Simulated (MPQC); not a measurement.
# H3S+ (SMILES [SH3+]) at MP2/aug-pcseg-1 (Cartesian functions)

Aim: the energy difference between two shapes of H3S+ at MP2/aug-pcseg-1 (Cartesian functions), from 2 runs. 

Program for the calculation: MPQC 2.3.1.

9 further runs of the same task are left out: 3 that didn't finish, 6 set aside as unsound or not needed.

## Step 1: Starting point

H3S+ has 4 atoms, charge +1, and is taken as a singlet. As SMILES, `[SH3+]`. Geometry: relaxed at GFN2-xTB.

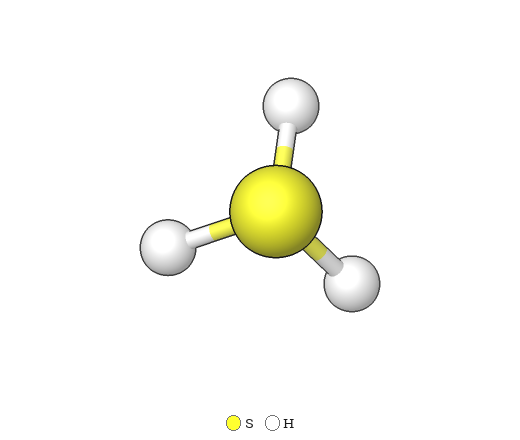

Viewed from a chosen angle; sulfur yellow, hydrogen white.

## Step 2: A single-point energy at MP2/aug-pcseg-1 (Cartesian functions)

Input file input.in:

```
% emacs should use -*- KeyVal -*- mode
molecule<Molecule>: (
  symmetry = auto
  unit = angstrom
  { atoms geometry } = {
    S  [ 0.301620    -0.100910    -0.445950 ]
    H  [ 0.848020     0.280920     0.734350 ]
    H  [ -0.494150    -1.037930     0.125030 ]
    H  [ -0.655500     0.857920    -0.413440 ]
  }
)
basis<GaussianBasisSet>: (
  name = "aug-pcseg-1"
  molecule = $:molecule
  basisdir = "."
  puream = no
)
mpqc: (
  checkpoint = no
  savestate = no
  restart = no
  do_energy = yes
  do_gradient = no
  optimize = no
  mole<MBPT2>: (
    molecule = $:molecule
    basis = $:basis
    memory = 1000000000
    method = mp
    nfzc = 5
    reference<CLHF>: (
      molecule = $:molecule
      basis = $:basis
      total_charge = 1
      memory = 1000000000
      print_evals = yes
      maxiter = 100
      guess_wavefunction<CLHF>: (
        molecule = $:molecule
        total_charge = 1
        memory = 1000000000
        value_accuracy = 1e-3
        basis<GaussianBasisSet>: (
          name = "3-21G"
          molecule = $:molecule
        )
      )
    )
  )
)
```

The basis set aug-pcseg-1 is read from a file made from the Basis Set Exchange's data (not shown).

The run is started by

```sh
$ mpqc input.in > input.out
```

The program printed:

```text
MPQC: Massively Parallel Quantum Chemistry
[...]
      CLSCF::init: total charge = 1
[...]
      nbasis = 19
[...]
      iter     1 energy = -396.6915469157 delta = 3.62441e-01
[...]
  LUMO is    10   A =  -0.139531
  total scf energy = -398.9469270399
[...]
  MP2 correlation energy [au]:         -0.148209390407
  MP2 energy [au]:                   -399.095136430319
Value of the MolecularEnergy: -399.0951364303
[...]
        symmetry = c1
[...]
```

It took 2.4 s on 1 thread of Arm Neoverse V2, shared host; peak memory 0.15 GiB.

## Step 3: The distorted shape, same level

Input file job.in:

```
molecule<Molecule>: (
    symmetry = auto
    unit = angstrom
    { atoms geometry } = {
        S  [ 0.285334    -0.067811    -0.440361 ]
        H  [ 0.834909     0.284918     0.730525 ]
        H  [ -0.497294    -1.049027     0.158738 ]
        H  [ -0.660042     0.855746    -0.438529 ]
    }
)
basis<GaussianBasisSet>: (
    name = "aug-pcseg-1"
    molecule = $:molecule
    basisdir = "."
    puream = no
)
mpqc: (
    checkpoint = no
    savestate = no
    restart = no
    do_energy = yes
    do_gradient = no
    optimize = no
    mole<MBPT2>: (
        molecule = $:molecule
        basis = $:basis
        memory = 1000000000
        method = mp
        nfzc = 5
        reference<CLHF>: (
            molecule = $:molecule
            basis = $:basis
            total_charge = 1
            memory = 1000000000
            print_evals = yes
            maxiter = 100
            guess_wavefunction<CLHF>: (
                molecule = $:molecule
                total_charge = 1
                memory = 1000000000
                value_accuracy = 1e-3
                basis<GaussianBasisSet>: (
                    name = "3-21G"
                    molecule = $:molecule
                )
            )
        )
    )
)
```

The basis set aug-pcseg-1 is read from a file made from the Basis Set Exchange's data (not shown).

The run is started by

```sh
$ mpqc -o job.out job.in
```

The program printed:

```text
MPQC: Massively Parallel Quantum Chemistry
[...]
      CLSCF::init: total charge = 1
[...]
      nbasis = 19
[...]
      iter     1 energy = -396.6923368759 delta = 3.62357e-01
[...]
  LUMO is    10   A =  -0.140413
  total scf energy = -398.9457657335
[...]
  MP2 correlation energy [au]:         -0.147888301683
  MP2 energy [au]:                   -399.093654035223
Value of the MolecularEnergy: -399.0936540352
[...]
        symmetry = c1
[...]
```

Run time: 2.5 s. Hardware: 1 thread of Arm Neoverse V2, shared host; peak memory 0.15 GiB.

## Step 4: Outcome

Level: MP2/aug-pcseg-1 (Cartesian functions), 5 core orbitals frozen.

```
                                                    quantity          value
                                   first shape: total energy  -399.09514 Eh
            first shape: HOMO energy (Hartree–Fock orbitals)      -21.46 eV
            first shape: LUMO energy (Hartree–Fock orbitals)       -3.80 eV
          first shape: HOMO–LUMO gap (Hartree–Fock orbitals)       17.67 eV
    first shape: correlation energy (5 core orbitals frozen)     -148.2 mEh
                               distorted shape: total energy  -399.09365 Eh
        distorted shape: HOMO energy (Hartree–Fock orbitals)      -21.40 eV
        distorted shape: LUMO energy (Hartree–Fock orbitals)       -3.82 eV
      distorted shape: HOMO–LUMO gap (Hartree–Fock orbitals)       17.58 eV
distorted shape: correlation energy (5 core orbitals frozen)     -147.9 mEh
                      energy change with the atoms displaced       0.040 eV
```

With the atoms displaced the energy rises by 0.04 eV (3.9 kJ/mol). The first shape isn't relaxed at this level, so the change isn't measured from a minimum.
